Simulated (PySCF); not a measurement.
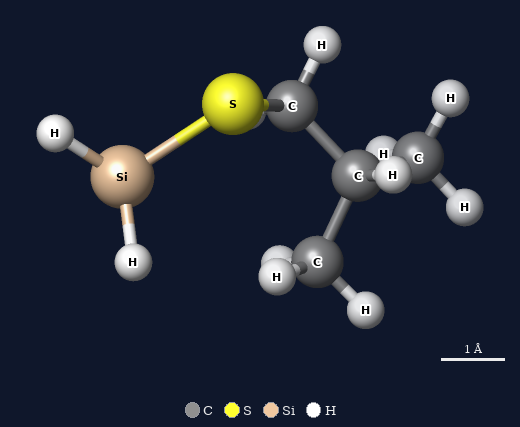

Figure 1. The input geometry (ball-and-stick view, seen at a tilt).

**Run report: C4H12SSi, excited-state calculation**

- system: C4H12SSi, SMILES CC(C)CS[SiH3]
- method: TDDFT X3LYP/def2-SVPD, vertical, gas phase, core orbitals frozen in the response (PySCF 2.14.0)

The run did not end well. The geometry comes from this level: GFN2-xTB. It belongs to a series of runs on one base structure; here: X3LYP/def2-SVPD; 6 states; guess sap; damp 0.1.

Input
```
{"job": {"kind": "uv", "xc": "X3LYP", "basis": "def2-SVPD", "nstates": 6, "ntriplets": 2, "tda": false, "scf": {"guess": "sap", "damp": 0.1}}, "charge": 0, "multiplicity": 1}
C     -0.517047     1.269561    -0.748016
C     -1.040522    -0.003926    -0.092529
C     -2.257186    -0.531780    -0.852746
C      0.027642    -1.091993    -0.040187
S      1.346843    -0.769393     1.190321
Si     2.898204     0.209359     0.084075
H     -1.302752     2.020228    -0.793641
H      0.313292     1.682521    -0.180229
H     -0.177548     1.066431    -1.762338
H     -1.339804     0.226085     0.935537
H     -1.975940    -0.824916    -1.862429
H     -3.023308     0.237211    -0.918132
H     -2.681812    -1.396566    -0.348363
H     -0.414795    -2.034152     0.283626
H      0.491821    -1.236311    -1.015230
H      4.137519    -0.321066     0.626007
H      2.808348     1.654307     0.267355
H      2.698285    -0.149282    -1.314256
```

The first line tells a small driver script what to run in PySCF; the rest is the geometry in Å.

Hardware: 1 CPU thread, shared host.

Command:
```bash
OMP_NUM_THREADS=1 python <driver script> task.json out
```

The program's output
```
damping 0.10 in the first 6 cycles
final grid: 132968 points
cycle   1  E = -735.2172259857  dE =  9.570e+01  |g| = 9.524e+00  |ddm| = 9.374e+01
cycle   2  E = -613.0960910416  dE =  1.221e+02  |g| = 1.699e+01  |ddm| = 2.936e+02
cycle   3  E = -594.4904097165  dE =  1.861e+01  |g| = 1.033e+01  |ddm| = 4.295e+02
cycle   4  E = -443.4714325957  dE =  1.510e+02  |g| = 2.184e+01  |ddm| = 5.722e+02
cycle   5  E = -593.2522983148  dE = -1.498e+02  |g| = 8.382e+00  |ddm| = 4.960e+02
cycle   6  E = -333.5682726259  dE =  2.597e+02  |g| = 2.155e+01  |ddm| = 5.737e+02
cycle   7  E = -543.6711293293  dE = -2.101e+02  |g| = 7.910e+00  |ddm| = 5.955e+02
cycle   8  E = -395.5926957850  dE =  1.481e+02  |g| = 2.081e+01  |ddm| = 6.216e+02
cycle   9  E = -405.0426452577  dE = -9.450e+00  |g| = 2.111e+01  |ddm| = 1.357e+02
cycle  10  E = -404.4860291810  dE =  5.566e-01  |g| = 2.112e+01  |ddm| = 3.604e+00
[... 60 cycles left out ...]
cycle  71  E = -390.1388270356  dE =  1.535e+02  |g| = 2.108e+01  |ddm| = 5.517e+02
cycle  72  E = -390.1505143512  dE = -1.169e-02  |g| = 2.109e+01  |ddm| = 4.235e+00
cycle  73  E = -390.5717170542  dE = -4.212e-01  |g| = 2.109e+01  |ddm| = 3.358e+00
cycle  74  E = -390.1640287196  dE =  4.077e-01  |g| = 2.108e+01  |ddm| = 6.519e+00
cycle  75  E = -390.0417246541  dE =  1.223e-01  |g| = 2.108e+01  |ddm| = 2.484e+00
cycle  76  E = -389.9471436712  dE =  9.458e-02  |g| = 2.108e+01  |ddm| = 1.098e+00
cycle  77  E = -389.5039299426  dE =  4.432e-01  |g| = 2.105e+01  |ddm| = 1.113e+01
cycle  78  E = -390.1512889962  dE = -6.474e-01  |g| = 2.109e+01  |ddm| = 8.867e+00
cycle  79  E = -543.6741771916  dE = -1.535e+02  |g| = 7.882e+00  |ddm| = 5.494e+02
cycle  80  E = -390.1494854871  dE =  1.535e+02  |g| = 2.109e+01  |ddm| = 5.492e+02
SCF not converged, last energy = -390.1494854871
```

Outcome

| quantity | value |
| --- | --- |
| outcome | not converged |
| total energy | −390.149485 hartree |
| HOMO | −76.51 eV |
| LUMO | −74.93 eV |
| dipole moment | 590.17 D |
| wall time | 1.9 min |
| peak memory | 0.79 GiB |

Settings chosen away from the usual ones: X3LYP/def2-SVPD; 6 states; guess sap; damp 0.1. The run did not converge. At least one of its steps failed, so the values that rest on that step are not results.

Hardware: one thread of Arm Neoverse V1. The machine was shared with other jobs.
